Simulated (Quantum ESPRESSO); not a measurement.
# Band structure of P

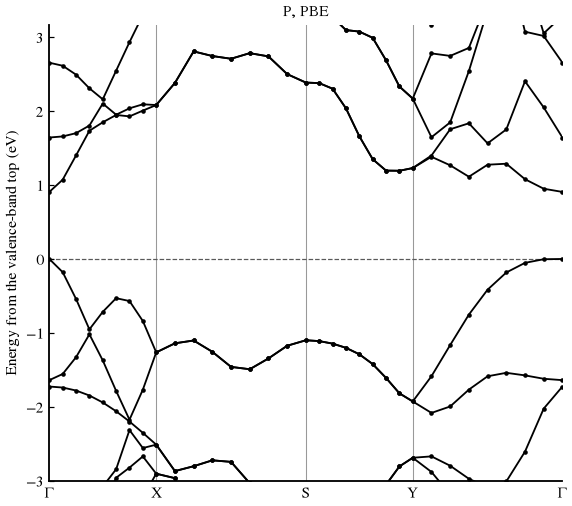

A single layer of P with a rectangular cell, 2.1 Å from its lowest to its highest nuclei, with a = 4.626 Å and b = 3.304 Å in the plane. These bands were taken from a PBE calculation by Quantum ESPRESSO (a plane-wave cutoff of 490 eV). Dots are the computed points. Zero is the top of the valence band.

Both band edges lie at Γ on this path. The smallest gap on the path, 0.91 eV, is a vertical one to within 0.01 eV. Gaps from PBE tend to fall short of measured ones, often by a third or more.

Measured cost of this study's runs, whether or not they are used above (Quantum ESPRESSO's pw.x, PBE, P, 4 atoms, cutoff 36 Ry), all on 4 MPI ranks of Arm Neoverse V1, shared host:

| run | k-mesh | wall time |
| --- | --- | --- |
| SCF | 8×10×1 | 14 s |
| bands at fixed density | – | 6 s |

Each time is that of one step. Some steps read the files of earlier runs, which need not all be listed here.

[This study's Quantum ESPRESSO runs used version 7.5.]
